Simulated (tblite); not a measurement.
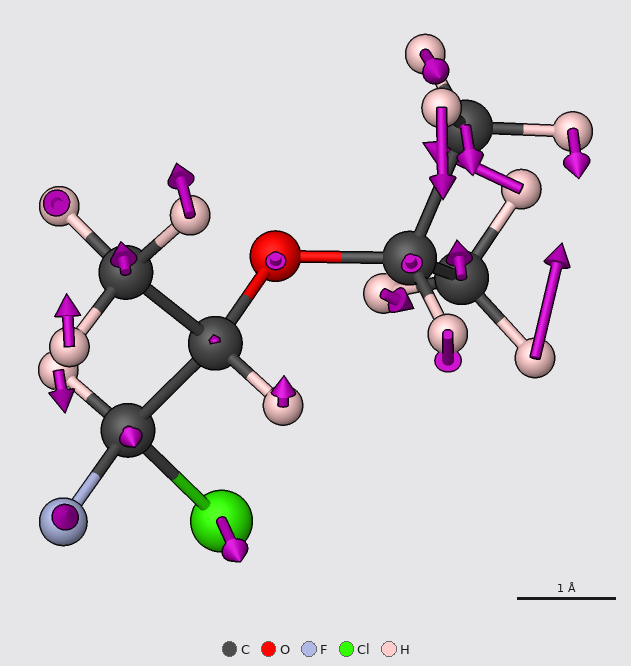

This is a relaxation of C₆H₁₂ClFO. The starting structure is drawn; purple arrows show the displacements, at their true length. The two geometries are superimposed by the best rigid fit.

Style: ball-and-stick. Shown from a free direction.

Computed with GFN2-xTB geometry optimisation, gas phase (tblite 0.8.0). 

Atoms of which element are displaced furthest, and by how much?

Answer. Hydrogen: up to 1.27 Å, against 0.81 Å for chlorine.

What happened in the run?

Answer. An H atom moves most after the best rigid fit: 1.27 Å. By element the largest moves are H 1.27 Å, Cl 0.81 Å, C 0.61 Å, F 0.44 Å, O 0.24 Å. Some distances before and after: C–H 1.138 → 1.086 Å, C–O 1.376 → 1.426 Å, C–F 1.396 → 1.360 Å, C–O 1.381 → 1.406 Å. Bond angles that change, for instance: H–C–H 103.0° → 109.4°, C–C–C 105.4° → 111.3°, H–C–H 113.7° → 108.7°. Among other motions, groups turn about C–C by about 55°, C–O by about 40°. The energy falls by 12.9 kcal/mol in 163 geometry steps. The run took 4.8 s on 1 thread of Intel(R) Xeon(R) Processor @ 2.50GHz, with other jobs on the host.
